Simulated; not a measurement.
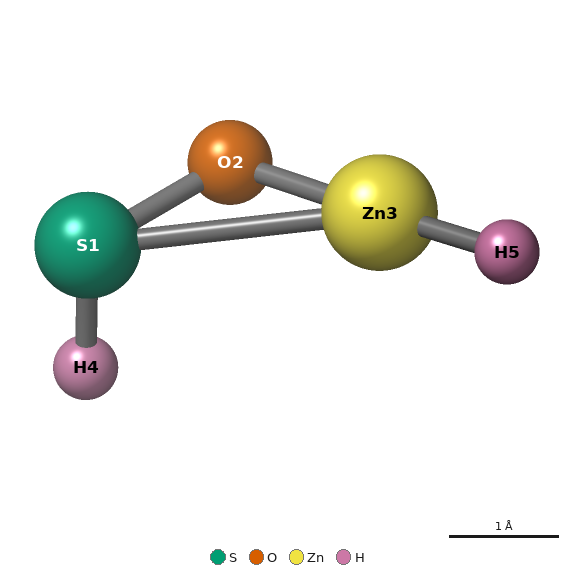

The view is orthographic, and the bar gives the scale. Computed geometry: PBE0-D4/def2-TZVP optimisation. No frequency run is at hand to confirm it as a minimum.

Give an XYZ file in the frame of the picture: x to the right, y up, z towards the viewer, origin at the mean of the atomic positions.

```xyz
5
H2OSZn
S   -1.57   0.02  -0.07
O   -0.26   0.79  -0.73
Zn   1.12   0.33   0.37
H   -1.59  -1.10  -0.82
H    2.29  -0.04   1.25
```

Run time: the PBE0-D4/def2-TZVP relaxation behind this (5 atoms in its input) took 30 s on 2 threads of Arm Neoverse V1. The host was shared, so the time is rough. The program was a development build.
